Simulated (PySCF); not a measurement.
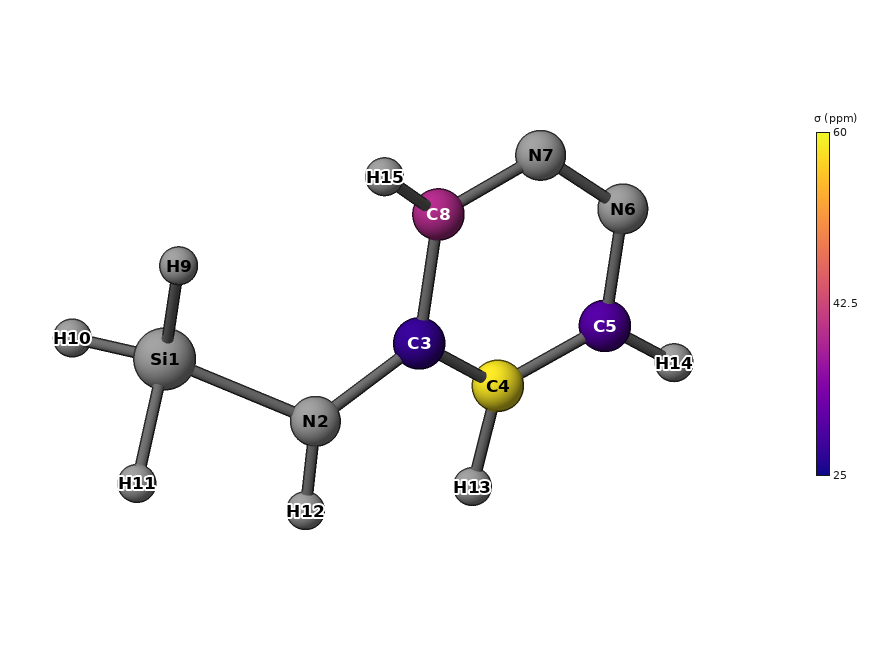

Atoms are coloured by their isotropic NMR shieldings (C only, the others grey). Geometry: a frame of a GFN2-xTB molecular-dynamics simulation, not a minimum. Properties computed with GIAO PBE0/pcSseg-1 NMR shielding, non-relativistic, gas phase (PySCF 2.14.0).

**Which C atom is the most shielded (lowest chemical shift)?**

C4 (58.3 ppm).

**Which C atom is the least shielded (highest chemical shift)?**

C3 (27.8 ppm).

**How wide is the range of C shifts?**

30.5 ppm.

List the isotropic NMR shieldings of the C atoms.

| atom | σ (ppm) |
| --- | --- |
| C3 | 27.8 |
| C4 | 58.3 |
| C5 | 30.1 |
| C8 | 39.4 |

Cost: the PBE0/pcSseg-1 NMR shielding run behind this (15 atoms in its input) took 91 s on one thread (processor not recorded).
